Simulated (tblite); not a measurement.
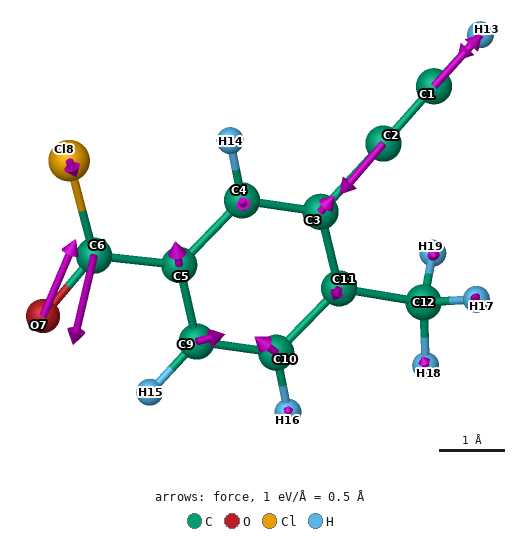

Starting geometry of C10H7ClO with the computed forces as purple arrows. Style: ball-and-stick. Shown at a tilt.

These are results of tblite, GFN2-xTB geometry optimisation, gas phase, not measurements. 

### What follows when this structure is relaxed?

It isn't relaxed: the largest force vector, on C6, is 3.08 eV/Å. The final displacements follow the starting forces only in part (cosine between the two patterns 0.37). The atom that moves furthest after the best rigid fit is Cl8 (0.14 Å). Largest moves by element: Cl 0.14 Å, O 0.09 Å, H 0.08 Å, C 0.08 Å. Among the contacts that change: C6–O7 1.232 → 1.190 Å, C5–C6 1.498 → 1.460 Å, C1–H13 1.081 → 1.049 Å, C2–C3 1.446 → 1.417 Å. Among the angles between lasting bonds that change: C5–C6–O7 117.6° → 127.2°, C5–C6–Cl8 120.2° → 114.4°, O7–C6–Cl8 122.2° → 118.4°. After 39 geometry steps the energy has fallen by 6.01 kcal/mol. The run took 0.33 s on 1 thread of Arm Neoverse V2 (shared host).
